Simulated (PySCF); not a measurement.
**Ways to converge the SCF of Sb2**

The same problem is solved with other solver options, one edit a run.

Program: PySCF 2.14.0. Level of theory: each script names its method and basis. These are calculated values, not measurements.

4 further runs of the same task are left out: 4 that didn't finish.

### 1 The system as given

Sb2: 2 atoms, charge 0, spin multiplicity 1.

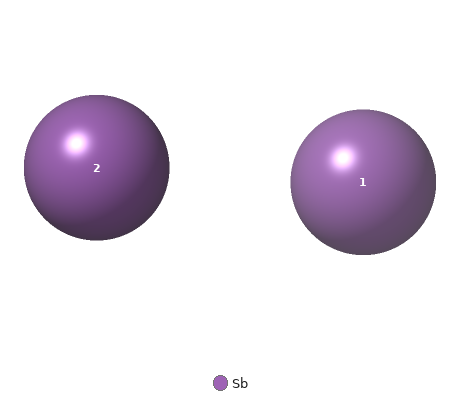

As it starts; antimony purple; atoms are numbered from 1 in the order of the file.

### 2 The run that the others are compared with

The input, input.py:

```python
from pyscf import gto, scf, mcscf

mol = gto.M(
    atom='Sb 0 0 0; Sb 0 0 2.867',
    basis='lanl2dz',
    ecp={'Sb': 'lanl2dz'},
    charge=0,
    spin=0,
    symmetry=True,
    verbose=3,
)
mf = scf.RHF(mol)
mf.kernel()
mc = mcscf.CASSCF(mf, 5, 6)
mc.kernel()
mc.analyze()
mf.dip_moment()
print('orbital energies (hartree):', mf.mo_energy[..., max(0, mol.nelec[1]-3):mol.nelec[0]+3].round(4))
```

Launch:

```console
OMP_NUM_THREADS=1 python input.py
```

The log of this run is left out.

It gives: E(SCF) = -10.433763 Eh, E(CAS) − E(SCF) = -0.09391 Eh, μ = 0.00 D (of the SCF density).

The bond length is a typed value, not an optimised one.

### 3 Damping 0.2

Variant 1 changes damping: none → 0.2.

input.py: that of step 2 with these lines changed.

```diff
@@ -12,2 +12,4 @@
 mf = scf.RHF(mol)
+mf.damp = 0.2
+mf.diis_start_cycle = 8
 mf.kernel()
```

Launch:

```console
OMP_NUM_THREADS=1 python input.py
```

Log:

```text
converged SCF energy = -10.4337628693212
CASSCF energy = -10.5276740982827
CASCI E = -10.5276740982827  E(CI) = -5.43145950358992  S^2 = 0.0000000
Dipole moment(X, Y, Z, Debye):  0.00000,  0.00000, -0.00000
orbital energies (hartree): [-0.322  -0.2757 -0.2757 -0.0442 -0.0442  0.0546]
```

Run time: 1.2 s. Hardware: 1 thread of Arm Neoverse V1, shared host; peak memory 0.14 GiB.

Result: E(SCF) = -10.433763 Eh (no change), E(CAS) − E(SCF) = -0.09391 Eh, μ = 0.00 D (of the SCF density).

The script also starts DIIS later, which adds to the count of cycles.

### 4 Damping 0.95

Variant 2 changes damping: none → 0.95.

input.py: that of step 2 with these lines changed.

```diff
@@ -12,2 +12,4 @@
 mf = scf.RHF(mol)
+mf.damp = 0.95
+mf.diis_start_cycle = 8
 mf.kernel()
```

Launch:

```console
OMP_NUM_THREADS=1 python input.py
```

Log:

```text
converged SCF energy = -10.4337628693211
CASSCF energy = -10.5276740982828
CASCI E = -10.5276740982828  E(CI) = -5.43145950475829  S^2 = 0.0000000
Dipole moment(X, Y, Z, Debye):  0.00000,  0.00000,  0.00000
orbital energies (hartree): [-0.322  -0.2757 -0.2757 -0.0442 -0.0442  0.0546]
```

It took 1.2 s on 1 thread of Arm Neoverse V1, shared host.

This run: E(SCF) = -10.433763 Eh (no change), E(CAS) − E(SCF) = -0.09391 Eh, μ = 0.00 D (of the SCF density).

The script also starts DIIS later, which adds to the count of cycles.

### 5 DIIS space 20

Variant 3 changes DIIS space: default → 20.

input.py: that of step 2 with these lines changed.

```diff
@@ -12,2 +12,3 @@
 mf = scf.RHF(mol)
+mf.diis_space = 20
 mf.kernel()
```

Launch:

```console
OMP_NUM_THREADS=1 python input.py
```

Log:

```text
converged SCF energy = -10.433762869321
CASSCF energy = -10.5276740982828
CASCI E = -10.5276740982828  E(CI) = -5.43145950518091  S^2 = 0.0000000
Dipole moment(X, Y, Z, Debye):  0.00000,  0.00000, -0.00000
orbital energies (hartree): [-0.322  -0.2757 -0.2757 -0.0442 -0.0442  0.0546]
```

Wall time 1.2 s (1 thread of Arm Neoverse V1, shared host).

Result: E(SCF) = -10.433763 Eh (no change), E(CAS) − E(SCF) = -0.09391 Eh, μ = 0.00 D (of the SCF density).

### 6 DIIS space 4

Variant 4 changes DIIS space: default → 4.

input.py: that of step 2 with these lines changed.

```diff
@@ -12,2 +12,3 @@
 mf = scf.RHF(mol)
+mf.diis_space = 4
 mf.kernel()
```

Launch:

```console
OMP_NUM_THREADS=1 python input.py
```

Log:

```text
converged SCF energy = -10.433762869321
CASSCF energy = -10.5276740982828
CASCI E = -10.5276740982828  E(CI) = -5.43145950547187  S^2 = 0.0000000
Dipole moment(X, Y, Z, Debye):  0.00000,  0.00000, -0.00000
orbital energies (hartree): [-0.322  -0.2757 -0.2757 -0.0442 -0.0442  0.0546]
```

Run time: 1.2 s. Hardware: 1 thread of Arm Neoverse V1, shared host.

Result: E(SCF) = -10.433763 Eh (no change), E(CAS) − E(SCF) = -0.09391 Eh, μ = 0.00 D (of the SCF density).

### 7 Cycle limit 200

Variant 5 changes cycle limit: 50 → 200.

input.py: that of step 2 with these lines changed.

```diff
@@ -12,2 +12,3 @@
 mf = scf.RHF(mol)
+mf.max_cycle = 200
 mf.kernel()
```

Launch:

```console
OMP_NUM_THREADS=1 python input.py
```

Log:

```text
converged SCF energy = -10.433762869321
CASSCF energy = -10.5276740982828
CASCI E = -10.5276740982828  E(CI) = -5.43145950518091  S^2 = 0.0000000
Dipole moment(X, Y, Z, Debye):  0.00000,  0.00000, -0.00000
orbital energies (hartree): [-0.322  -0.2757 -0.2757 -0.0442 -0.0442  0.0546]
```

Run time: 1.2 s. Hardware: 1 thread of Arm Neoverse V1, shared host.

Outcome: E(SCF) = -10.433763 Eh (no change), E(CAS) − E(SCF) = -0.09391 Eh, μ = 0.00 D (of the SCF density).

### 8 Damping 0.8

Variant 6 changes damping: none → 0.8.

input.py: that of step 2 with these lines changed.

```diff
@@ -12,2 +12,4 @@
 mf = scf.RHF(mol)
+mf.damp = 0.8
+mf.diis_start_cycle = 8
 mf.kernel()
```

Launch:

```console
OMP_NUM_THREADS=1 python input.py
```

Log:

```text
converged SCF energy = -10.4337628693212
CASSCF energy = -10.5276740982827
CASCI E = -10.5276740982827  E(CI) = -5.43145950368137  S^2 = 0.0000000
Dipole moment(X, Y, Z, Debye):  0.00000,  0.00000, -0.00000
orbital energies (hartree): [-0.322  -0.2757 -0.2757 -0.0442 -0.0442  0.0546]
```

Wall time 1.2 s (1 thread of Arm Neoverse V1, shared host).

Outcome: E(SCF) = -10.433763 Eh (no change), E(CAS) − E(SCF) = -0.09391 Eh, μ = 0.00 D (of the SCF density).

The script also starts DIIS later, which adds to the count of cycles.

### 9 All runs together

| run | E(SCF) (hartree) | from base (eV) | after the SCF |
| --- | --- | --- | --- |
| base | -10.433763 | 0 | CASSCF correlation -2.555 eV |
| damping 0.2 | -10.433763 | 0.0000 | CASSCF correlation -2.555 eV |
| damping 0.95 | -10.433763 | 0.0000 | CASSCF correlation -2.555 eV |
| DIIS space 20 | -10.433763 | 0.0000 | CASSCF correlation -2.555 eV |
| DIIS space 4 | -10.433763 | 0.0000 | CASSCF correlation -2.555 eV |
| cycle limit 200 | -10.433763 | 0.0000 | CASSCF correlation -2.555 eV |
| damping 0.8 | -10.433763 | 0.0000 | CASSCF correlation -2.555 eV |

Wall time on 1 thread of Arm Neoverse V1, shared host, start-up included: base 1.3 s; damping 0.2 1.2 s; damping 0.95 1.2 s; DIIS space 20 1.2 s; DIIS space 4 1.2 s; cycle limit 200 1.2 s; damping 0.8 1.2 s.

The SCF energy stays the same, to the digits that matter, with damping 0.2 or damping 0.95 or DIIS space 20 or DIIS space 4 or cycle limit 200 or damping 0.8.
